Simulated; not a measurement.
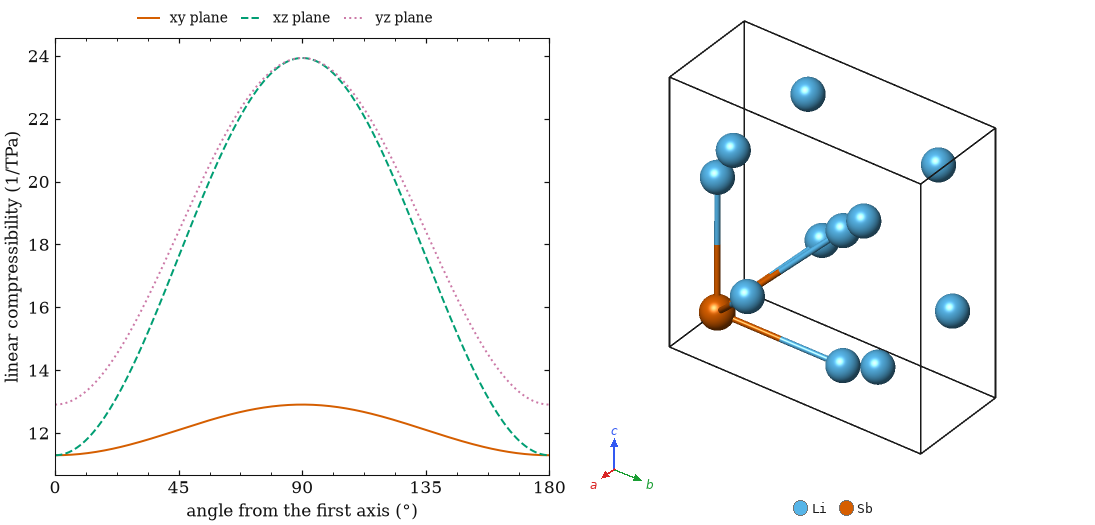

Plotted: linear compressibility under hydrostatic pressure as a function of direction in the xy, xz and yz planes for Li₇Sb, space group Amm2 (No. 38) (cell built by us, not taken from a database). The cell is drawn beside the plot.

The given structure:
```yaml
crystal:
  lattice:
    - [4.52113, 0.00000, 0.00000]
    - [0.00000, 4.70210, 3.43781]
    - [0.00000, -4.70210, 3.43781]
  atoms:
    - { symbol: Li, position: [0.50000, 0.04185, 0.54145] }
    - { symbol: Li, position: [0.50000, 0.54145, 0.04185] }
    - { symbol: Li, position: [0.50000, 0.54222, 0.54222] }
    - { symbol: Li, position: [0.00000, 0.25385, 0.82916] }
    - { symbol: Li, position: [0.00000, 0.30983, 0.30983] }
    - { symbol: Li, position: [0.00000, 0.77329, 0.77329] }
    - { symbol: Li, position: [0.00000, 0.82916, 0.25385] }
    - { symbol: Sb, position: [0.50000, 0.04130, 0.04130] }
```

How it was computed, with an electronic-structure code: elastic stress-strain coefficients at zero temperature from small strains of the given cell, Voigt order xx yy zz yz xz xy, Cartesian axes of the cell vectors; plane waves with PAW datasets, Γ-centred k mesh. Level: PBE, no spin polarisation.

wave cutoff 420 eV; k mesh 8×8×8; occupations Fermi–Dirac; smearing width 0.15 eV; ions relaxed; strain amplitude 0.005.

Question: How much does each axis shrink under pressure?

Answer: The linear compressibility is 11.3, 12.9 and 23.9 1/TPa along x, y and z.

Note: metal sensitive to the k mesh.

Run time: the PBE elastic-constant run behind this (8 atoms in its input) needed 6.5 min on 4 threads of Intel Xeon 6975P-C (Granite Rapids), with a peak memory of 1 GiB. Launch command: `dft run input.yaml --threads 4 --pin off --max-ram 8192MiB --backend cpu --events-out ev --progress --plain --runs-dir out`. The host was shared, so the time is rough. The program was a development build.
